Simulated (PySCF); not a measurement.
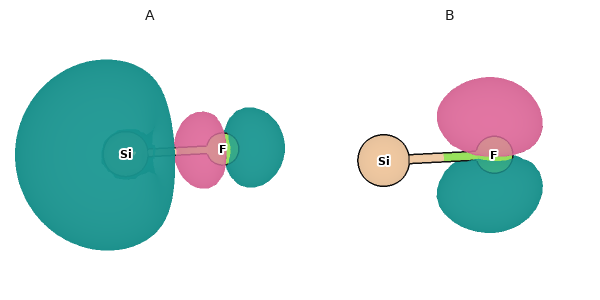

Figure. SiF (charge −1, triplet). Two frontier β-spin orbitals, each drawn at the value that holds 80 % of its norm (teal and pink are the two phases), in no order; of a degenerate pair one member is drawn.

Theory: PBE0/aug-cc-pVDZ-DK/X2C, spin-free X2C-1e, Gaussian nucleus, at a bond length of 1.749 Å in PySCF 2.14.0.

### Name the orbitals and rank them from lowest to highest energy.

Orbital B: π, occupied in this spin, −5.74 eV; mainly on F (95 %).
Orbital A: σ, occupied in this spin, −2.99 eV; mainly on Si (90 %).
